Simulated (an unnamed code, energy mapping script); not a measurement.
# GdP in the rock-salt structure: exchange couplings from total energies, part 2 of 3

How strongly do the moments of GdP in the rock-salt structure couple under r²SCAN+U (3.9 eV)? The plan is to run several orders and fit a Heisenberg model.

r²SCAN with U = 3.9 eV on Gd f, ortho-atomic projectors; plane waves, U on orthogonalised atomic orbitals unless named otherwise, collinear spin, no spin–orbit coupling.

So far. Step 4 (Order 1: parallel, cell A of 4 atoms): The run ends ferromagnetic.

**5. Order 2: compensated +−, cell A of 4 atoms**

This order reverses 6 of the 12 neighbours at 4.06 Å, 6 of the 6 neighbours at 5.74 Å and 12 of the 24 neighbours at 7.03 Å, counted for an average magnetic atom.

input.yaml reads:

```yaml
crystal:
  lattice:
    - [0.0, -2.871318687, -2.871318687]
    - [-2.871318687, 0.0, -2.871318687]
    - [2.871318687, 2.871318687, -5.742637374]
  atoms:
    - { symbol: Gd, position: [0.5, 0.5, 0.5], spin: 7.0 }
    - { symbol: Gd, position: [0.0, 0.0, 0.0], spin: -7.0 }
    - { symbol: P, position: [0.75, 0.75, 0.75] }
    - { symbol: P, position: [0.25, 0.25, 0.25] }
magnetization:
  spin_polarized: true
kpoints:
  mp_grid: { grid: [11, 11, 11] }
hamiltonian:
  xc: r2scan
  hubbard:
    sites:
      - { species: Gd, l: f, u_eff: 3.9 }
      - { site: 0, l: f, u_eff: 3.9, starting_ns: [{ spin: up, occupation_matrix: gd1_major }, { spin: down, occupation_matrix: gd1_minor }] }
      - { site: 1, l: f, u_eff: 3.9, starting_ns: [{ spin: up, occupation_matrix: gd1_minor }, { spin: down, occupation_matrix: gd1_major }] }
    projectors: ortho-atomic
    occupation_matrices:
      gd1_major:
        matrix:
          - [0.998, 0.0, 0.0, 0.0, 0.0, 0.0, 0.0]
          - [0.0, 0.998, 0.0, 0.0, 0.0, 0.0, 0.0]
          - [0.0, 0.0, 0.998, 0.0, 0.0, 0.0, 0.0]
          - [0.0, 0.0, 0.0, 0.999, 0.0, 0.0, 0.0]
          - [0.0, 0.0, 0.0, 0.0, 0.999, 0.0, 0.0]
          - [0.0, 0.0, 0.0, 0.0, 0.0, 0.998, 0.0]
          - [0.0, 0.0, 0.0, 0.0, 0.0, 0.0, 0.998]
      gd1_minor:
        matrix:
          - [0.009, 0.0, 0.0, 0.0, 0.0, 0.0, 0.0]
          - [0.0, 0.005, 0.0, 0.0, 0.0, -0.003, 0.0]
          - [0.0, 0.0, 0.005, 0.0, 0.0, 0.0, 0.003]
          - [0.0, 0.0, 0.0, 0.003, 0.0, 0.0, 0.0]
          - [0.0, 0.0, 0.0, 0.0, 0.001, 0.0, 0.0]
          - [0.0, -0.003, 0.0, 0.0, 0.0, 0.007, 0.0]
          - [0.0, 0.0, 0.003, 0.0, 0.0, 0.0, 0.007]
scf:
  occupations: { method: fermi_dirac, width: 0.12 }
output:
  eigenvalues: true
  write_density: true
  write_potential: true
  elf: true
  volumetric_format: npy
```

Started as:

```
> dft run input.yaml --threads 4 --pin off --max-ram 8192MiB --backend cpu --events-out ev --progress --plain --runs-dir out
```

Numbers of over 12 decimals in the logs are rounded to 6 here.

Log:

```text
[...]
Crystal: 4 atoms, lattice volume = 94.690 Å³
Basis set: ecut = 500 eV, 2437 PW (Γ), exchange–correlation on 120×120×216 points (64 copies of the dense FFT grid, shifted against one another)
Bands: 36, of which v1, the nominal top of the filled ones, is band 23 counted from 1 (22 counted from 0)
Symmetry: 4 space group operations
k-points: 366 of 1331
[...]
Starting moments: Σ|m| = 14 μB on 2 of 4 sites
[...]
SCF iter   1: F=—  HF=-20217.428328 eV  |F-HF|=—  |Δ(HF+E_count)|=         —  Δρ=4.21e-2 (↑4.21e-2 ↓4.21e-2)  dr2=1.99e0  dr2_τ=4.60e-2  dr2_m=1.05e0  M=0.000 μB ∫|m|=14.329 μB  β_m=1.00  ethr=3.10e-3  ⟨swp⟩=5.4  Hψ=56325  notcnv=0  defer=34
[...]
SCF iter  16: F=-20217.741695 eV  HF=-20217.741695 eV  |F-HF|=9.71e-10  |Δ(HF+E_count)|=   3.00e-8  Δρ=3.89e-7 (↑3.89e-7 ↓3.89e-7)  dr2=2.65e-10  dr2_τ=1.27e-11  dr2_m=2.29e-11  M=0.000 μB ∫|m|=14.515 μB  ethr=2.37e-12  ⟨swp⟩=4.0  Hψ=40597  notcnv=0
SCF 1 converged in 16 iterations: F = -20217.741695 eV  dr2 = 2.65e-10
[...]
SCF converged after 16 iterations
Magnetization: 0.0000 μB (23.0000 up, 23.0000 down)
Absolute magnetization: 14.5170 μB (∫|ρ↑−ρ↓|, with the PAW one-centre terms)
[...]
Per-site moments (μB) at R_I (Å): [(7.056379, 1.184419), (-7.056379, 1.184419), (-2.3388787427200235e-16, 1.184419), (-1.7667128432771988e-16, 1.184419)]
Free energy (F): -20217.741695 eV
[...]
Internal energy: -20217.724009 eV  (E = F + TS)
E sigma→0 (E₀):  -20217.732852 eV
Entropy (-TS):   -0.017686 eV (-4.421 meV/atom)
Fermi energy:    11.004102 eV
[...]
--- Specified on-site occupations, and those of the state reported ---
  electrons in the specified blocks: 14.0500 specified, 14.0463 found
[...]
--- Band table (eV; the first three rows and the last of 732) ---
  k-point 0 ↑: bands = [... 19 lower, 8.7745, 11.2654, 11.2764, 11.2764, 12.6625, 12.6625, 12.6768, 13.4563, ... 9 higher]
  k-point 1 ↑: bands = [... 19 lower, 8.8023, 11.0759, 11.1473, 11.1473, 12.7105, 12.7105, 12.7514, 13.5970, ... 9 higher]
  k-point 2 ↑: bands = [... 19 lower, 8.8850, 10.6279, 10.8471, 10.8471, 12.8256, 12.8256, 12.8832, 13.9464, ... 9 higher]
  k-point 365 ↓: bands = [... 19 lower, 8.8921, 8.9893, 9.2237, 9.4419, 12.6154, 13.4731, 14.8230, 14.8496, ... 9 higher]
Occupation matrices written to <dir>
```

Wall time 76 s (4 threads of Arm Neoverse V1, shared host); peak memory 2.6 GiB.

Spin moment in the sphere by atom:

| atom | spin moment in the sphere (μB) |
| --- | --- |
| Gd1 | 7.06 |
| Gd2 | -7.06 |
| P3 | 0.00 |
| P4 | 0.00 |

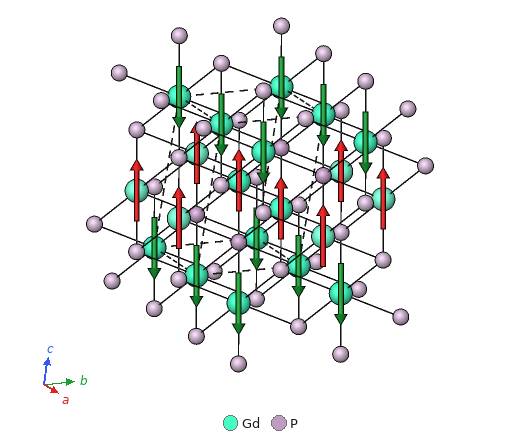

Spin moment in the sphere as arrows, the longest 7.06 μB. Up and down stand for the sign. Arrows give size and sign along the axis of quantisation, drawn up and down the page. The two directions have two colours. 2×1×1 cells are drawn. Some periodic images of atoms are drawn too.

The run ends antiferromagnetic, 7.62 meV a magnetic atom below the parallel order of its cell (energies taken at zero occupation width, not the printed F).

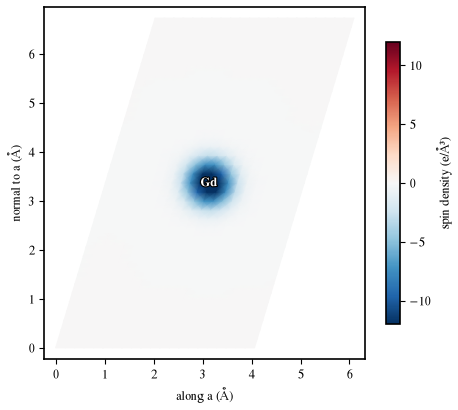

Spin density in the ac plane at fractional y = 0.000, with atoms of Gd within 0.2 Å of it. The map starts off the cell's origin, so that atoms lie inside it.

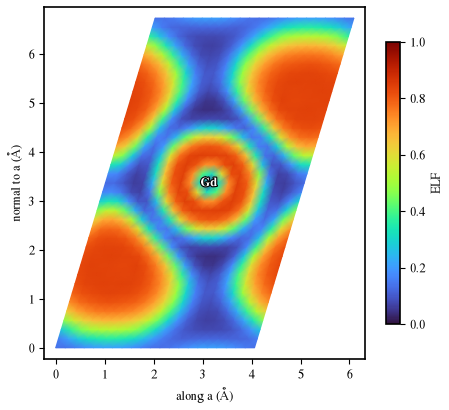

ELF in the ac plane at fractional y = 0.000, with atoms of Gd within 0.2 Å of it. It is the smooth field of the valence electrons, not physical close to the nuclei. The map starts off the cell's origin, so that atoms lie inside it.

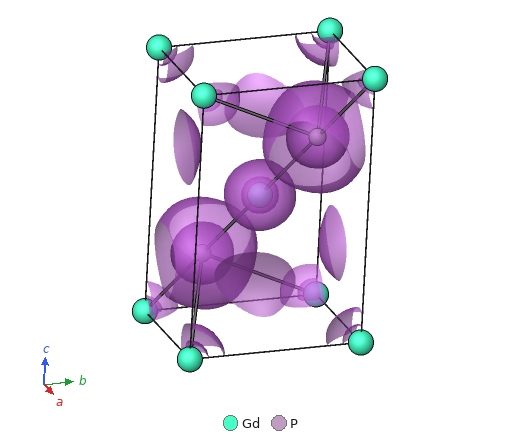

Surface of ELF = 0.77. Bonds to atoms that aren't drawn are left out.

**6. Parallel start in cell B (4 atoms)**

A new cell needs its own zero of energy.

This run holds the same structure in another cell (c 7.033 → 5.743 Å, α 73.2 → 90.0°, β 73.2 → 90.0°, γ 60.0 → 90.0°).

Edit input.yaml of step 5 so:

```diff
@@ -3,9 +3,9 @@
     - [0.0, -2.871318687, -2.871318687]
-    - [-2.871318687, 0.0, -2.871318687]
-    - [2.871318687, 2.871318687, -5.742637374]
+    - [0.0, 2.871318687, -2.871318687]
+    - [5.742637374, 0.0, 0.0]
   atoms:
     - { symbol: Gd, position: [0.5, 0.5, 0.5], spin: 7.0 }
-    - { symbol: Gd, position: [0.0, 0.0, 0.0], spin: -7.0 }
-    - { symbol: P, position: [0.75, 0.75, 0.75] }
-    - { symbol: P, position: [0.25, 0.25, 0.25] }
+    - { symbol: Gd, position: [0.0, 0.0, 0.0], spin: 7.0 }
+    - { symbol: P, position: [0.5, 0.5, 0.0] }
+    - { symbol: P, position: [0.0, 0.0, 0.5] }
 magnetization:
@@ -13,3 +13,3 @@
 kpoints:
-  mp_grid: { grid: [11, 11, 11] }
+  mp_grid: { grid: [10, 10, 7] }
 hamiltonian:
@@ -20,3 +20,3 @@
       - { site: 0, l: f, u_eff: 3.9, starting_ns: [{ spin: up, occupation_matrix: gd1_major }, { spin: down, occupation_matrix: gd1_minor }] }
-      - { site: 1, l: f, u_eff: 3.9, starting_ns: [{ spin: up, occupation_matrix: gd1_minor }, { spin: down, occupation_matrix: gd1_major }] }
+      - { site: 1, l: f, u_eff: 3.9, starting_ns: [{ spin: up, occupation_matrix: gd1_major }, { spin: down, occupation_matrix: gd1_minor }] }
     projectors: ortho-atomic
@@ -45,5 +45 @@
   eigenvalues: true
-  write_density: true
-  write_potential: true
-  elf: true
-  volumetric_format: npy
```

Log:

```text
[...]
Crystal: 4 atoms, lattice volume = 94.690 Å³
Basis set: ecut = 500 eV, 2429 PW (Γ), exchange–correlation on 120×120×180 points (64 copies of the dense FFT grid, shifted against one another)
Bands: 36, of which v1, the nominal top of the filled ones, is band 23 counted from 1 (22 counted from 0)
Symmetry: 16 space group operations
k-points: 124 of 700
[...]
k-point 0 ↑: bands = [... 19 lower, 4.0232, 4.0332, 4.0480, 4.0480, 4.0480, 8.4669, 10.4280, 10.4470, ... 9 higher]
  k-point 1 ↑: bands = [... 19 lower, 4.0261, 4.0306, 4.0457, 4.0459, 4.0459, 8.2890, 10.4286, 10.4286, ... 9 higher]
  k-point 2 ↑: bands = [... 19 lower, 4.0236, 4.0352, 4.0393, 4.0399, 4.0399, 7.9922, 9.3645, 10.3993, ... 9 higher]
  k-point 123 ↓: bands = [... 19 lower, 14.4521, 14.9903, 14.9903, 14.9915, 14.9915, 15.0023, 15.0023, 15.0798, ... 9 higher]
Occupation matrices written to <dir>
[key lines of the parts left out:]
SCF converged after 16 iterations
Magnetization: 14.0071 μB (30.0036 up, 15.9964 down)
Free energy (F): -20217.726653 eV
Fermi energy:    11.002077 eV
```

Wall time 46 s (4 threads); peak memory 1.3 GiB.

The run ends ferromagnetic. For each magnetic atom its energy differs from the parallel run of the first cell by -0.50 meV, an error that one common reference would have brought in.

**7. Run 4 (compensated +−; cell B, 4 atoms)**

This order reverses 8 of the 12 neighbours at 4.06 Å, 0 of the 6 neighbours at 5.74 Å and 16 of the 24 neighbours at 7.03 Å, counted for an average magnetic atom.

Edit input.yaml of step 6 so:

```diff
@@ -7,3 +7,3 @@
     - { symbol: Gd, position: [0.5, 0.5, 0.5], spin: 7.0 }
-    - { symbol: Gd, position: [0.0, 0.0, 0.0], spin: 7.0 }
+    - { symbol: Gd, position: [0.0, 0.0, 0.0], spin: -7.0 }
     - { symbol: P, position: [0.5, 0.5, 0.0] }
@@ -20,3 +20,3 @@
       - { site: 0, l: f, u_eff: 3.9, starting_ns: [{ spin: up, occupation_matrix: gd1_major }, { spin: down, occupation_matrix: gd1_minor }] }
-      - { site: 1, l: f, u_eff: 3.9, starting_ns: [{ spin: up, occupation_matrix: gd1_major }, { spin: down, occupation_matrix: gd1_minor }] }
+      - { site: 1, l: f, u_eff: 3.9, starting_ns: [{ spin: up, occupation_matrix: gd1_minor }, { spin: down, occupation_matrix: gd1_major }] }
     projectors: ortho-atomic
```

Log:

```text
[...]
Crystal: 4 atoms, lattice volume = 94.690 Å³
Basis set: ecut = 500 eV, 2429 PW (Γ), exchange–correlation on 120×120×180 points (64 copies of the dense FFT grid, shifted against one another)
Bands: 36, of which v1, the nominal top of the filled ones, is band 23 counted from 1 (22 counted from 0)
Symmetry: 8 space group operations
k-points: 124 of 700
[...]
k-point 1 ↑: bands = [... 19 lower, 10.3572, 10.5092, 10.7172, 11.0680, 11.0680, 12.6283, 13.0417, 13.0417, ... 9 higher]
  k-point 2 ↑: bands = [... 19 lower, 10.3237, 10.3237, 10.7484, 10.7484, 10.9041, 12.2783, 13.4349, 13.7877, ... 9 higher]
  k-point 123 ↓: bands = [... 19 lower, 8.7586, 8.8966, 9.0189, 9.0189, 13.3758, 13.3758, 14.7699, 14.7699, ... 9 higher]
Occupation matrices written to <dir>
[key lines of the parts left out:]
SCF converged after 16 iterations
Magnetization: -0.0000 μB (23.0000 up, 23.0000 down)
Free energy (F): -20217.726183 eV
Fermi energy:    10.999681 eV
```

The job ended after 46 s (4 threads; peak memory 1.4 GiB; 3 min of CPU time).

The run ends antiferromagnetic, 0.32 meV a magnetic atom above the parallel order of its cell (energies taken at zero occupation width, not the printed F).

**8. Parallel start in cell C (6 atoms)**

The parallel order again, as the reference for this cell.

Edit input.yaml of step 7 so:

```diff
@@ -3,9 +3,11 @@
     - [0.0, -2.871318687, -2.871318687]
-    - [0.0, 2.871318687, -2.871318687]
-    - [5.742637374, 0.0, 0.0]
+    - [-5.742637374, 0.0, 0.0]
+    - [2.871318687, 5.742637374, -2.871318687]
   atoms:
-    - { symbol: Gd, position: [0.5, 0.5, 0.5], spin: 7.0 }
-    - { symbol: Gd, position: [0.0, 0.0, 0.0], spin: -7.0 }
-    - { symbol: P, position: [0.5, 0.5, 0.0] }
-    - { symbol: P, position: [0.0, 0.0, 0.5] }
+    - { symbol: Gd, position: [0.666666667, 0.666666667, 0.333333333], spin: 7.0 }
+    - { symbol: Gd, position: [0.333333333, 0.333333333, 0.666666667], spin: 7.0 }
+    - { symbol: Gd, position: [0.0, 0.0, 0.0], spin: 7.0 }
+    - { symbol: P, position: [0.666666667, 0.166666667, 0.333333333] }
+    - { symbol: P, position: [0.333333333, 0.833333333, 0.666666667] }
+    - { symbol: P, position: [0.0, 0.5, 0.0] }
 magnetization:
@@ -13,3 +15,3 @@
 kpoints:
-  mp_grid: { grid: [10, 10, 7] }
+  mp_grid: { grid: [10, 10, 10] }
 hamiltonian:
@@ -20,3 +22,4 @@
       - { site: 0, l: f, u_eff: 3.9, starting_ns: [{ spin: up, occupation_matrix: gd1_major }, { spin: down, occupation_matrix: gd1_minor }] }
-      - { site: 1, l: f, u_eff: 3.9, starting_ns: [{ spin: up, occupation_matrix: gd1_minor }, { spin: down, occupation_matrix: gd1_major }] }
+      - { site: 1, l: f, u_eff: 3.9, starting_ns: [{ spin: up, occupation_matrix: gd1_major }, { spin: down, occupation_matrix: gd1_minor }] }
+      - { site: 2, l: f, u_eff: 3.9, starting_ns: [{ spin: up, occupation_matrix: gd1_major }, { spin: down, occupation_matrix: gd1_minor }] }
     projectors: ortho-atomic
```

Log:

```text
[...]
Crystal: 6 atoms, lattice volume = 142.035 Å³
Basis set: ecut = 500 eV, 3635 PW (Γ), exchange–correlation on 120×180×216 points (64 copies of the dense FFT grid, shifted against one another)
Bands: 54, of which v1, the nominal top of the filled ones, is band 35 counted from 1 (34 counted from 0)
Symmetry: 12 space group operations
k-points: 282 of 1000
[...]
k-point 0 ↑: bands = [... 31 lower, 4.0479, 4.0479, 4.0480, 4.0880, 4.0880, 7.7559, 7.7559, 8.6645, ... 15 higher]
  k-point 1 ↑: bands = [... 31 lower, 4.0462, 4.0470, 4.0477, 4.0659, 4.1009, 7.4787, 8.1929, 8.5779, ... 15 higher]
  k-point 2 ↑: bands = [... 31 lower, 4.0412, 4.0443, 4.0454, 4.0471, 4.0933, 7.4056, 8.5219, 8.7335, ... 15 higher]
  k-point 281 ↓: bands = [... 31 lower, 14.8878, 14.9790, 14.9905, 14.9919, 14.9935, 14.9954, 14.9994, 15.0024, ... 15 higher]
Occupation matrices written to <dir>
[key lines of the parts left out:]
SCF converged after 17 iterations
Magnetization: 21.0128 μB (45.0064 up, 23.9936 down)
Free energy (F): -30326.588785 eV
Fermi energy:    10.999920 eV
```

Elapsed: 3.7 min, on 4 threads; peak memory 4.4 GiB.

The run ends ferromagnetic. For each magnetic atom its energy differs from the parallel run of the first cell by 0.10 meV, an error that one common reference would have brought in.

**9. Order 6: uncompensated ++−, cell C of 6 atoms**

This order reverses 6.67 of the 12 neighbours at 4.06 Å, 2.67 of the 6 neighbours at 5.74 Å and 8 of the 24 neighbours at 7.03 Å, counted for an average magnetic atom.

Edit input.yaml of step 8 so:

```diff
@@ -8,3 +8,3 @@
     - { symbol: Gd, position: [0.333333333, 0.333333333, 0.666666667], spin: 7.0 }
-    - { symbol: Gd, position: [0.0, 0.0, 0.0], spin: 7.0 }
+    - { symbol: Gd, position: [0.0, 0.0, 0.0], spin: -7.0 }
     - { symbol: P, position: [0.666666667, 0.166666667, 0.333333333] }
@@ -23,3 +23,3 @@
       - { site: 1, l: f, u_eff: 3.9, starting_ns: [{ spin: up, occupation_matrix: gd1_major }, { spin: down, occupation_matrix: gd1_minor }] }
-      - { site: 2, l: f, u_eff: 3.9, starting_ns: [{ spin: up, occupation_matrix: gd1_major }, { spin: down, occupation_matrix: gd1_minor }] }
+      - { site: 2, l: f, u_eff: 3.9, starting_ns: [{ spin: up, occupation_matrix: gd1_minor }, { spin: down, occupation_matrix: gd1_major }] }
     projectors: ortho-atomic
```

Log:

```text
[...]
Crystal: 6 atoms, lattice volume = 142.035 Å³
Basis set: ecut = 500 eV, 3635 PW (Γ), exchange–correlation on 120×180×216 points (64 copies of the dense FFT grid, shifted against one another)
Bands: 54, of which v1, the nominal top of the filled ones, is band 35 counted from 1 (34 counted from 0)
Symmetry: 4 space group operations
k-points: 282 of 1000
[...]
k-point 1 ↑: bands = [... 31 lower, 8.6485, 8.8933, 8.9974, 9.4326, 11.0338, 11.1190, 11.2225, 12.5107, ... 15 higher]
  k-point 2 ↑: bands = [... 31 lower, 8.7948, 8.9299, 9.0466, 9.7253, 10.3902, 10.6429, 10.9147, 12.0217, ... 15 higher]
  k-point 281 ↓: bands = [... 31 lower, 13.8344, 13.9153, 14.3901, 14.5637, 14.7389, 14.8645, 14.8840, 14.9650, ... 15 higher]
Occupation matrices written to <dir>
[key lines of the parts left out:]
SCF converged after 17 iterations
Magnetization: 7.0046 μB (38.0023 up, 30.9977 down)
Free energy (F): -30326.597506 eV
Fermi energy:    11.006579 eV
```

Elapsed: 3.7 min, on 4 threads; peak memory 4.5 GiB; 14 min of CPU time.

The run ends ferrimagnetic, 2.72 meV a magnetic atom below the parallel order of its cell (energies taken at zero occupation width, not the printed F).

**10. Order 7: parallel, cell D of 6 atoms**

The parallel order again, as the reference for this cell.

This run holds the same structure in another cell (b 5.743 → 4.061 Å, c 7.033 → 9.080 Å, α 114.1 → 102.9°, β 106.8 → 102.9°).

Edit input.yaml of step 9 so:

```diff
@@ -2,12 +2,12 @@
   lattice:
-    - [0.0, -2.871318687, -2.871318687]
-    - [-5.742637374, 0.0, 0.0]
-    - [2.871318687, 5.742637374, -2.871318687]
+    - [0.0, 2.871318687, 2.871318687]
+    - [0.0, 2.871318687, -2.871318687]
+    - [-8.613956061, -2.871318687, 0.0]
   atoms:
+    - { symbol: Gd, position: [0.0, 0.0, 0.0], spin: 7.0 }
+    - { symbol: Gd, position: [0.333333333, 0.333333333, 0.666666667], spin: 7.0 }
     - { symbol: Gd, position: [0.666666667, 0.666666667, 0.333333333], spin: 7.0 }
-    - { symbol: Gd, position: [0.333333333, 0.333333333, 0.666666667], spin: 7.0 }
-    - { symbol: Gd, position: [0.0, 0.0, 0.0], spin: -7.0 }
-    - { symbol: P, position: [0.666666667, 0.166666667, 0.333333333] }
-    - { symbol: P, position: [0.333333333, 0.833333333, 0.666666667] }
-    - { symbol: P, position: [0.0, 0.5, 0.0] }
+    - { symbol: P, position: [0.833333333, 0.833333333, 0.666666667] }
+    - { symbol: P, position: [0.166666667, 0.166666667, 0.333333333] }
+    - { symbol: P, position: [0.5, 0.5, 0.0] }
 magnetization:
@@ -23,3 +23,3 @@
       - { site: 1, l: f, u_eff: 3.9, starting_ns: [{ spin: up, occupation_matrix: gd1_major }, { spin: down, occupation_matrix: gd1_minor }] }
-      - { site: 2, l: f, u_eff: 3.9, starting_ns: [{ spin: up, occupation_matrix: gd1_minor }, { spin: down, occupation_matrix: gd1_major }] }
+      - { site: 2, l: f, u_eff: 3.9, starting_ns: [{ spin: up, occupation_matrix: gd1_major }, { spin: down, occupation_matrix: gd1_minor }] }
     projectors: ortho-atomic
```

Log:

```text
[...]
Crystal: 6 atoms, lattice volume = 142.035 Å³
Basis set: ecut = 500 eV, 3679 PW (Γ), exchange–correlation on 120×120×288 points (64 copies of the dense FFT grid, shifted against one another)
Bands: 54, of which v1, the nominal top of the filled ones, is band 35 counted from 1 (34 counted from 0)
Symmetry: 24 space group operations
k-points: 171 of 1000
[...]
k-point 1 ↑: bands = [... 31 lower, 4.0301, 4.0345, 4.0474, 4.0474, 4.0474, 7.9412, 8.0235, 10.4018, ... 15 higher]
  k-point 2 ↑: bands = [... 31 lower, 4.0281, 4.0304, 4.0459, 4.0460, 4.0460, 8.0476, 8.1608, 10.4152, ... 15 higher]
  k-point 170 ↓: bands = [... 31 lower, 14.9846, 14.9846, 14.9888, 14.9888, 15.0087, 15.0087, 15.0202, 15.0203, ... 15 higher]
Occupation matrices written to <dir>
[key lines of the parts left out:]
SCF converged after 17 iterations
Magnetization: 21.0122 μB (45.0061 up, 23.9939 down)
Free energy (F): -30326.588692 eV
Fermi energy:    10.998655 eV
```

Wall time 2.7 min (4 threads); peak memory 2.9 GiB.

The run ends ferromagnetic. For each magnetic atom its energy differs from the parallel run of the first cell by 0.15 meV, an error that one common reference would have brought in.

(Part 2 of 3 ends here.)

[Logs and program files are shortened in this print: banners, set-up blocks, solver, clock and traceback lines can be left out without a mark of their own.]

[Logs are printed without paths, hosts, clocks, repeated set-up lines and the standing remarks that a program may print on its own settings, such as how far it seeks lower states.]

[Hosts, paths, dates, database ids (printed as entryN), source tags and the programs' standing remarks are cut or masked in the printed files.]

[Where a cell is said to come from a database of computed structures, the database is the Materials Project.]
